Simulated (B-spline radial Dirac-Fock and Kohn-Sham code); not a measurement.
Neutral neptunium ([Rn] 5f3 6d2 7s2), which is not the ground configuration. Level of theory: Dirac–Fock ΔSCF energies in intermediate coupling of the two holes, Coulomb rates, valence shells as spectators; calculated with a B-spline radial atomic code.

A figure with this caption is to be made: «The Auger multiplet of an M4 hole with both final holes in N67, lines labelled by the leading pair of holes and J, broadened by 0.30 eV full width. Kinetic energies count from the vacuum level; very weak lines are left out. Lines are named by their largest jj component, which in light atoms can differ from the customary names.» What will it show?

The strongest line is M4-N6N7 J=6 at 2.9781 keV (51 % of the multiplet), followed by M4-N6N6 J=4 at 2.9746 keV (20 %), M4-N6N7 J=5 at 2.9871 keV (11 %), M4-N6N7 J=4 at 2.9852 keV (7.4 %). The lines shown span 2.957 keV to 2.987 keV.

The result:

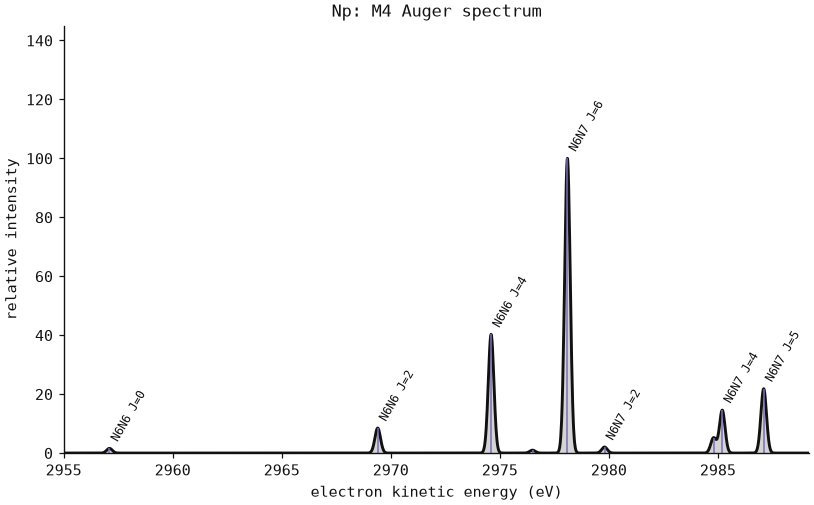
